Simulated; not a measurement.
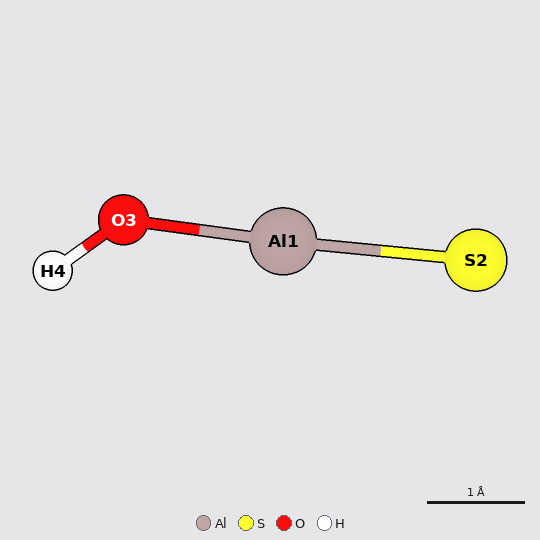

The view is orthographic, and the bar gives the scale. The geometry was computed by an optimisation with PBE0-D4/def2-TZVP.

Write Cartesian coordinates in Å in the frame of the picture: x to the right, y up, z towards the viewer, origin at the mean of the atomic positions.

```xyz
4
AlHOS
Al   0.51   0.07   0.06
S    2.50  -0.13   0.02
O   -1.14   0.29   0.12
H   -1.87  -0.23  -0.20
```

Run time: the PBE0-D4/def2-TZVP relaxation behind this (4 atoms in its input) took 8 s of wall time on 4 threads of Arm Neoverse V1. The host was shared, and the program was a development build.
